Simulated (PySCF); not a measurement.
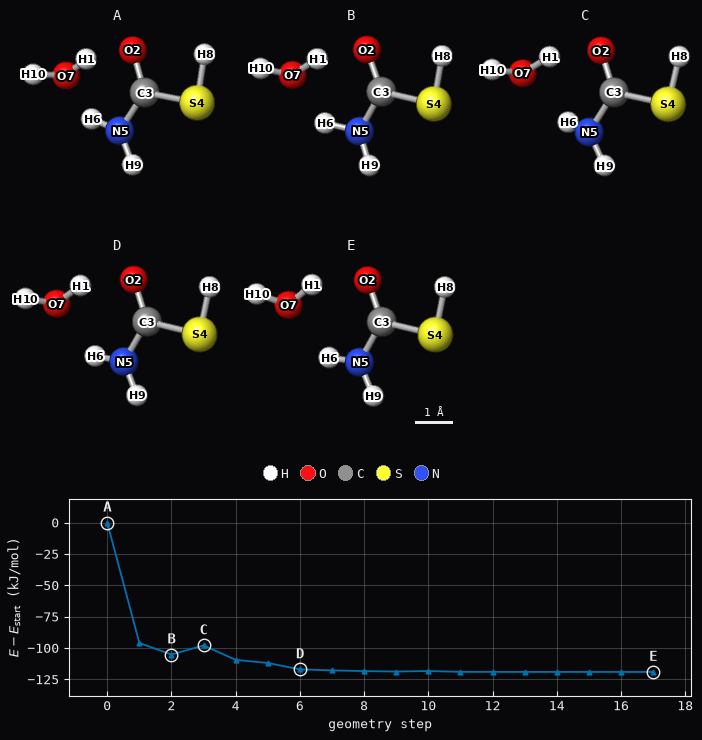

Frames of a relaxation of CH₅NO₂S (started from a transition state, displaced along its imaginary mode), marked on the history of the run. A ball-and-stick model, seen at a tilt.

All numbers below come from RKS PBE0-D4/def2-TZVP, density fitting (PySCF 2.14.0). 

Q: Describe the path.

A: After 17 geometry steps the energy has fallen by 119.0 kJ/mol. The largest move after the best rigid fit is that of H10, 0.46 Å. Largest moves by element: H 0.46 Å, O 0.36 Å, N 0.19 Å, S 0.13 Å, C 0.11 Å. Some distances before and after: H6–O7 1.474 → 1.979 Å, H1–O7 0.844 → 0.974 Å, N5–H9 1.016 → 1.003 Å, N5–H6 1.005 → 1.017 Å. Among the angles between lasting bonds that change: H6–N5–H9 133.4° → 121.0°, C3–N5–H6 109.8° → 117.2°, H1–O7–H10 112.9° → 106.0°. From step 0 to 2: H10 moves most (0.29 Å), energy −105.1 kJ/mol. From step 2 to 3: H6 moves most (0.35 Å), energy +7.22 kJ/mol. From step 3 to 6: H6 moves most (0.21 Å), energy −19.1 kJ/mol. From step 6 to 17: H10 moves most (0.18 Å), energy −2.05 kJ/mol.

```json
{"step": "0", "E − E(0), kJ/mol": "0.00"}
{"step": "1", "E − E(0), kJ/mol": "-95.94"}
{"step": "2", "E − E(0), kJ/mol": "-105.14"}
{"step": "3", "E − E(0), kJ/mol": "-97.91"}
{"step": "4", "E − E(0), kJ/mol": "-109.41"}
{"step": "5", "E − E(0), kJ/mol": "-111.91"}
{"step": "6", "E − E(0), kJ/mol": "-116.99"}
{"step": "7", "E − E(0), kJ/mol": "-117.80"}
{"step": "8", "E − E(0), kJ/mol": "-118.37"}
{"step": "9", "E − E(0), kJ/mol": "-118.73"}
{"step": "10", "E − E(0), kJ/mol": "-118.31"}
{"step": "11", "E − E(0), kJ/mol": "-118.96"}
{"step": "12", "E − E(0), kJ/mol": "-119.01"}
{"step": "13", "E − E(0), kJ/mol": "-119.03"}
{"step": "14", "E − E(0), kJ/mol": "-119.03"}
{"step": "15", "E − E(0), kJ/mol": "-119.04"}
{"step": "16", "E − E(0), kJ/mol": "-119.04"}
{"step": "17", "E − E(0), kJ/mol": "-119.04"}
```

The PBE0-D4/def2-TZVP run behind this (10 atoms in its input) took 3.9 min on 4 threads of Arm Neoverse V2. The host was shared, so the time is rough.
